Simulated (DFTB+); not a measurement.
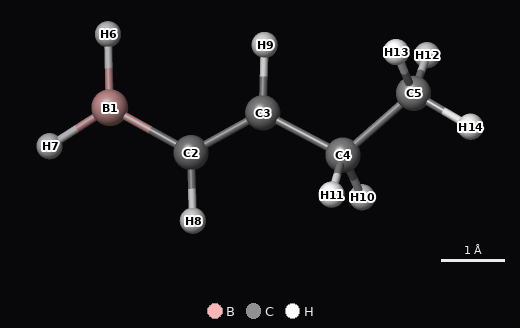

**Figure 1.** The structure as given in the input (ball-and-stick view, seen at a tilt; atoms are numbered from 1 in the order of the input).

## Run report: C₄H₉B, energy and gradient calculation

System: C₄H₉B.
Method: GFN2-xTB, R-SCC, dispersion built in, COSMO solvent ether (DFTB+ 25.1).

The geometry comes from this level: GFN2-xTB.

Log:
```
|  DFTB+ development version (commit: a23bfb2)

Reading input file 'dftb_in.hsd'
Parser version: 14

--------------------------------------------------------------------------------

Processed input in HSD format written to 'dftb_pin.hsd'

Starting initialization...
--------------------------------------------------------------------------------
OpenMP threads:              1
Chosen random seed:          651931864
Current stacksize:           unlimited
Mode:                        Static calculation
Self consistent charges:     Yes
SCC-tolerance:                 0.100000E-04
Max. scc iterations:                    100
Shell resolved Hubbard:      Yes
Spin polarisation:           No
Nr. of up electrons:            14.000000
Nr. of down electrons:          14.000000
Periodic boundaries:         No
Electronic solver:           Relatively robust
Mixer:                       Broyden mixer
Mixing parameter:                  0.200000
Nr. of chrg. vec. in memory:            100
Max. SCC-cycles:                        100
tblite library version:      0.3.0
-> parametrization:          GFN2-xTB
-> repulsion:                Yes
-> dispersion:               Yes
-> halogen bonding:          No
-> electrostatics:           Yes
   -> isotropic:             Yes
   -> anisotropic:           Yes
   -> third-order:           Yes
Electronic temperature:              0.950045E-03 H      0.258520E-01 eV
Initial charges:             Set automatically (system chrg:   0.000E+00)
Included shells:             B:  s, p
                             C:  s, p
                             H:  s
Solvation:                   conductor like screening model
Dielectric constant:           7.300000E+00
Free energy shift:             0.000000E+00 H      0.000000E+00 eV
Grid points:                   1.540000E+03 total           110 per atom
Solver:                      domain decomposition
SASA model:                  No
Solvated fields rescaled:    Yes
Extra options:
                             Mulliken analysis
                             Force calculation
Force type                   original

--------------------------------------------------------------------------------

***  Geometry step: 0

 iSCC Total electronic   Diff electronic      SCC error
    1   -0.14545606E+02    0.00000000E+00    0.13640305E+01
    2   -0.14574421E+02   -0.14545606E+02    0.11209211E+01
    3   -0.14549077E+02   -0.28815239E-01    0.42233755E+00
    4   -0.14572365E+02    0.25344490E-01    0.15151661E+00
    5   -0.14571439E+02   -0.23287585E-01    0.70084363E-01
    6   -0.14571644E+02    0.92558669E-03    0.28295365E-01
    7   -0.14572343E+02   -0.20539124E-03    0.14718112E-01
    8   -0.14572229E+02   -0.69875266E-03    0.33071533E-02
    9   -0.14572287E+02    0.11430179E-03    0.43946211E-02
   10   -0.14572234E+02   -0.57929195E-04    0.28858501E-02
   11   -0.14572256E+02    0.52903878E-04    0.81113623E-03
   12   -0.14572262E+02   -0.22296747E-04    0.30635965E-03
   13   -0.14572265E+02   -0.59016817E-05    0.27628329E-03
   14   -0.14572261E+02   -0.28663896E-05    0.69582235E-04
   15   -0.14572261E+02    0.34503088E-05    0.37052402E-04
   16   -0.14572261E+02    0.58895464E-06    0.11515577E-05

Total Energy:                      -14.3434328001 H         -390.3047 eV
Extrapolated to 0K:                -14.3434328001 H         -390.3047 eV
Total Mermin free energy:          -14.3434328001 H         -390.3047 eV
Force related energy:              -14.3434328001 H         -390.3047 eV

Cavity information written to dftbp.cosmo

--------------------------------------------------------------------------------
--------------------------------------------------------------------------------
SCC                                    +       0.68 ( 96.1%)       0.68 ( 96.2%)
Post-SCC processing                    +       0.02 (  2.3%)       0.02 (  2.3%)
--------------------------------------------------------------------------------
Missing                                +       0.01 (  1.7%)       0.01 (  1.6%)
Total                                  =       0.70 (100.0%)       0.70 (100.0%)
--------------------------------------------------------------------------------
```

File detailed.out:
```
Fermi distribution function

Calculation with static geometry

********************************************************************************
 iSCC Total electronic   Diff electronic      SCC error
   16   -0.14572261E+02    0.58895464E-06    0.11515577E-05
********************************************************************************

 Total charge:    -0.00000000

 Atomic gross charges (e)
 Atom           Charge
    1       0.22986047
    2      -0.12674886
    3      -0.01158202
    4      -0.05796062
    5      -0.10530397
    6      -0.11472415
    7      -0.11628837
    8       0.02295292
    9       0.05025093
   10       0.05762663
   11       0.05719122
   12       0.03884965
   13       0.03862949
   14       0.03724667

Nr. of electrons (up):     28.00000000
Atom populations (up)
 Atom       Population
    1       2.77013953
    2       4.12674886
    3       4.01158202
    4       4.05796062
    5       4.10530397
    6       1.11472415
    7       1.11628837
    8       0.97704708
    9       0.94974907
   10       0.94237337
   11       0.94280878
   12       0.96115035
   13       0.96137051
   14       0.96275333

l-shell populations (up)
 Atom Sh.   l       Population
    1   1   0       0.94341239
    1   2   1       1.82672714
    2   1   0       1.11016370
    2   2   1       3.01658515
    3   1   0       1.11831025
    3   2   1       2.89327177
    4   1   0       1.04531203
    4   2   1       3.01264859
    5   1   0       1.03530557
    5   2   1       3.06999840
    6   1   0       1.11472415
    7   1   0       1.11628837
    8   1   0       0.97704708
    9   1   0       0.94974907
   10   1   0       0.94237337
   11   1   0       0.94280878
   12   1   0       0.96115035
   13   1   0       0.96137051
   14   1   0       0.96275333

Orbital populations (up)
 Atom Sh.   l   m       Population  Label
    1   1   0   0       0.94341239  s
    1   2   1  -1       0.75850428  p_y
    1   2   1   0       0.25531707  p_z
    1   2   1   1       0.81290579  p_x
    2   1   0   0       1.11016370  s
    2   2   1  -1       1.05441711  p_y
    2   2   1   0       0.99496669  p_z
    2   2   1   1       0.96720136  p_x
    3   1   0   0       1.11831025  s
    3   2   1  -1       0.97681710  p_y
    3   2   1   0       0.91665000  p_z
    3   2   1   1       0.99980467  p_x
    4   1   0   0       1.04531203  s
    4   2   1  -1       0.99546874  p_y
    4   2   1   0       1.02267143  p_z
    4   2   1   1       0.99450842  p_x
    5   1   0   0       1.03530557  s
    5   2   1  -1       1.04007403  p_y
    5   2   1   0       1.03898674  p_z
    5   2   1   1       0.99093762  p_x
    6   1   0   0       1.11472415  s
    7   1   0   0       1.11628837  s
    8   1   0   0       0.97704708  s
    9   1   0   0       0.94974907  s
   10   1   0   0       0.94237337  s
   11   1   0   0       0.94280878  s
   12   1   0   0       0.96115035  s
   13   1   0   0       0.96137051  s
   14   1   0   0       0.96275333  s

Fermi level:                        -0.3370019993 H           -9.1703 eV
Band energy:                       -13.7599174501 H         -374.4264 eV
TS:                                  0.0000000000 H            0.0000 eV
Band free energy (E-TS):           -13.7599174501 H         -374.4264 eV
Extrapolated E(0K):                -13.7599174501 H         -374.4264 eV
Input / Output electrons (q):     28.0000000000     28.0000000000

Energy H0:                         -14.6089004548 H         -397.5284 eV
Energy SCC:                          0.0379271437 H            1.0321 eV
Solvation energy:                   -0.0012876689 H           -0.0350 eV
Total Electronic energy:           -14.5722609801 H         -396.5314 eV
Repulsive energy:                    0.2355985463 H            6.4110 eV
Total energy:                      -14.3434328001 H         -390.3047 eV
Extrapolated to 0:                 -14.3434328001 H         -390.3047 eV
Total Mermin free energy:          -14.3434328001 H         -390.3047 eV
Force related energy:              -14.3434328001 H         -390.3047 eV

Non-constrained calculation

SCC converged

Total Forces
    1      0.000858642112     -0.002711844434     -0.001083540103
    2     -0.001400764860      0.001319397154      0.000623486104
    3      0.001915055867     -0.001344010315     -0.000949943497
    4     -0.000235867625      0.000494678268      0.000286228391
    5      0.000068384407     -0.000206015942      0.000168669975
    6      0.000261349833      0.000795132852      0.000157995587
    7     -0.000825634833      0.000637294521      0.000458868733
    8     -0.000243025692      0.000244092413      0.000222968770
    9     -0.000327972020     -0.000001948129      0.000130325442
   10     -0.000023101914      0.000123639551      0.000270616818
   11     -0.000124746680      0.000266106653     -0.000150339410
   12      0.000133831746      0.000185271279     -0.000154351837
   13      0.000036337752      0.000027960204     -0.000036003239
   14     -0.000092488092      0.000170245925      0.000055018267

Maximal derivative component:        0.271184E-02 au

Dipole moment:    0.57451092   -0.94384053   -0.46006038 au
Dipole moment:    1.46026122   -2.39900353   -1.16935695 Debye
```

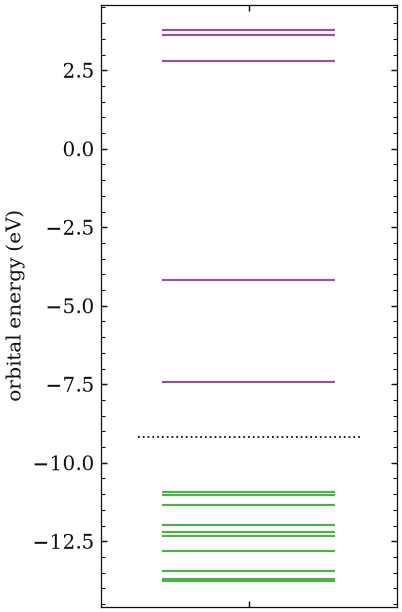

**Figure 2.** Orbital energies near the frontier; the dotted line parts filled from empty levels, and levels within 0.02 eV of each other stand side by side. Highest filled −10.92 eV, lowest empty −7.42 eV, 3.50 eV apart.

This output came from the following input.

Input (dftb_in.hsd):
```
Geometry = xyzFormat {
  <<< "mol.xyz"
}

Hamiltonian = xTB {
  Method = "GFN2-xTB"
  Charge = 0
  Solvation = Cosmo {
    Solvent = fromName {
      "ether"
    }
    RadiiScaling = {
      B = 1.1
      C = 1.1
      H = 1.1
    }
    AngularGrid = 110
    FreeEnergyShift [kcal/mol] = 0.0
    Solver = DomainDecomposition {
      MaxMoment = 10
      Accuracy = 1e-08
    }
  }
}

Analysis = {
  PrintForces = Yes
}

Options = {
  WriteResultsTag = Yes
}

ParserOptions = {
  ParserVersion = 14
}
```

File mol.xyz:
```
14

B     -1.578160     2.091620     1.080910
C     -1.284970     0.683910     0.548330
C     -0.081440     0.287250     0.111200
C      0.230550    -1.076960    -0.418100
C      1.690930    -1.238790    -0.821000
H     -0.717560     2.883500     1.136850
H     -2.656900     2.380320     1.431100
H     -2.078030    -0.058250     0.504670
H      0.745310     0.986500     0.128850
H     -0.413400    -1.278330    -1.280100
H     -0.026630    -1.820260     0.343180
H      1.952050    -0.529460    -1.602770
H      2.343560    -1.067550     0.032380
H      1.874690    -2.243510    -1.195490
```

Run as:
```bash
dftb+ > run.log
```

Results in brief:

```csv
quantity,value
outcome,converged
Mermin free energy,−14.343433 hartree
solvation energy,−0.001288 hartree
basis functions,29
largest force,0.157 eV/Å
HOMO,−10.92 eV
LUMO,−7.42 eV
dipole moment,3.04 D
hardware,"1 thread of Intel Xeon @ 2.50GHz (Skylake/Cascade Lake), 32 GiB of memory available, shared host"
wall time,0.77 s
peak memory,0.073 GiB
```

Remarks:

Settings chosen away from the usual ones: angular_grid.
